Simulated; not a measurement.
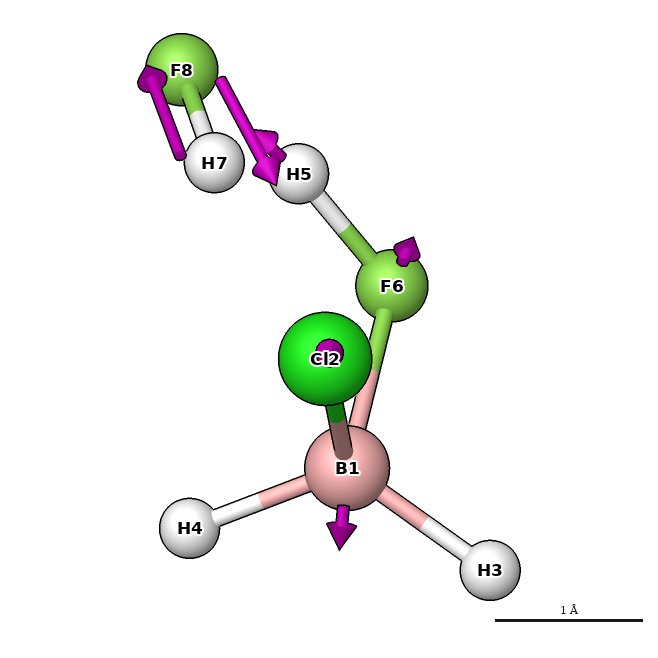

Arrows show the forces on the atoms, 0.8 Å of arrow for 1 eV/Å; forces under a tenth of the largest aren't drawn. Level of theory: PBE0-D4/def2-SVP.

**Which bond do the forces act along most?**

H7–F8, now 1.074 Å: the forces pull its atoms together, so a first step downhill shortens it.

List the force components in the frame of the picture (x right, y up, z towards the viewer), in eV/Å.

| atom | Fx | Fy | Fz |
| --- | --- | --- | --- |
| B1 | −0.04 | −0.39 | −0.09 |
| Cl2 | 0.03 | 0.03 | 0.33 |
| H3 | 0.00 | 0.00 | 0.00 |
| H4 | 0.00 | 0.00 | 0.00 |
| H5 | −0.27 | 0.25 | 0.24 |
| F6 | 0.10 | 0.23 | −0.21 |
| H7 | −0.29 | 0.78 | −0.97 |
| F8 | 0.48 | −0.91 | 0.69 |

The PBE0-D4/def2-SVP run behind this (8 atoms in its input) took 54 s of wall time on 4 threads of Intel Xeon at 2.5 GHz. The host was shared, so the time is rough. The program was a development build.
